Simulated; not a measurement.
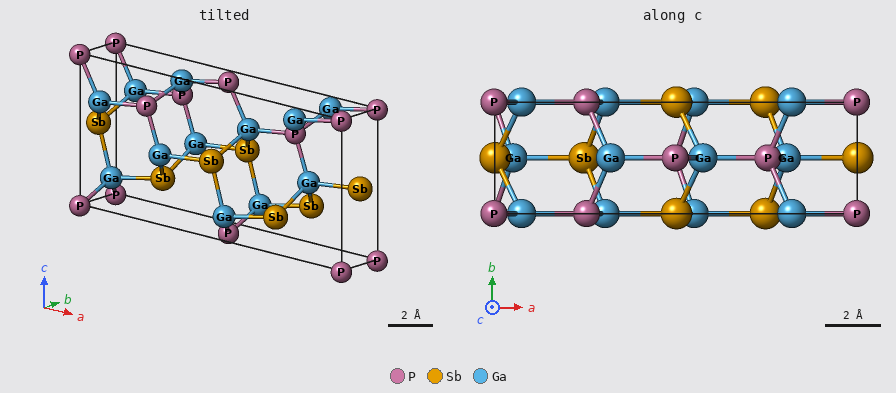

The figure gives a ball-and-stick picture of the atoms, viewed slightly off an axis and along the c axis. The conventional unit cell is drawn as a box.

Ga₂SbP, space group Cm (No. 8), a = 13.53 Å, b = 4.09 Å, c = 7.10 Å, α = 90.00°, β = 100.05°, γ = 90.00°.

The numbers come from difference of finished runs, DFT, PBE with spin-orbit coupling, plane waves, PAW, using a basis cut at 420 eV.

> Classify it as metallic or gapped, with the value.

A semiconductor at this level, with a gap of 0.29 eV.

Starting structure: a structure type filled with these elements by a generator (whether the compound takes this form wasn't checked). Earlier steps of the study, as a rule a relaxation of our own, may have changed the cell and positions, so they can lie some per cent off the listed ones. It was run through an electronic-structure code as a DFT input.
